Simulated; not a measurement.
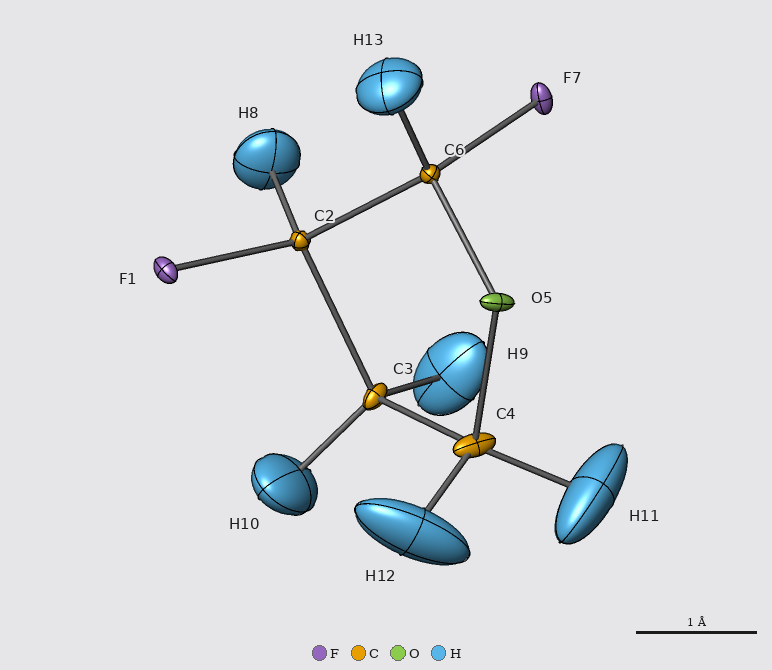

Displacement ellipsoids at the 50 % level, enlarged 1.5 times, from the internal vibrations of the free molecule (harmonic, no overall translation or rotation; no half-axis is drawn under 0.075 Å). Vibrations computed with RKS PBE0-D4/def2-TZVP. Temperature: 100 K.

Which atom has the largest mean-square displacement?

Answer. H11, with U_eq = 0.0243 Å².

Does H11 move more along its bond or across it?

Answer. Across it: the root-mean-square amplitude is 0.100 Å along the bond and up to 0.228 Å across, since bending and torsion are softer than stretching.

Give the displacement parameters, one line for each set of equivalent atoms.

| atom | U_eq (Å²) | rms amplitudes (Å) |
| --- | --- | --- |
| F1 | 0.0018 | 0.029, 0.038, 0.056 |
| C2 | 0.0014 | 0.036, 0.037, 0.039 |
| C3 | 0.0020 | 0.035, 0.039, 0.057 |
| C4 | 0.0033 | 0.030, 0.042, 0.085 |
| O5 | 0.0023 | 0.030, 0.036, 0.069 |
| C6 | 0.0014 | 0.035, 0.037, 0.039 |
| F7 | 0.0020 | 0.031, 0.038, 0.060 |
| H8 | 0.0124 | 0.079, 0.122, 0.127 |
| H9 | 0.0178 | 0.083, 0.125, 0.176 |
| H10 | 0.0175 | 0.084, 0.126, 0.172 |
| H11 | 0.0243 | 0.085, 0.117, 0.228 |
| H12 | 0.0239 | 0.086, 0.118, 0.225 |
| H13 | 0.0121 | 0.079, 0.120, 0.125 |

Time and hardware: the PBE0-D4/def2-TZVP vibrational analysis behind this (13 atoms in its input) needed 1.9 min (wall time) on 4 threads of AMD EPYC 9R45. Command: `dft run in.yaml --threads 4 --pin off --events-out ev --progress --plain --max-ram 11315MiB`. The host was shared, so the time is rough. The program was a development build.
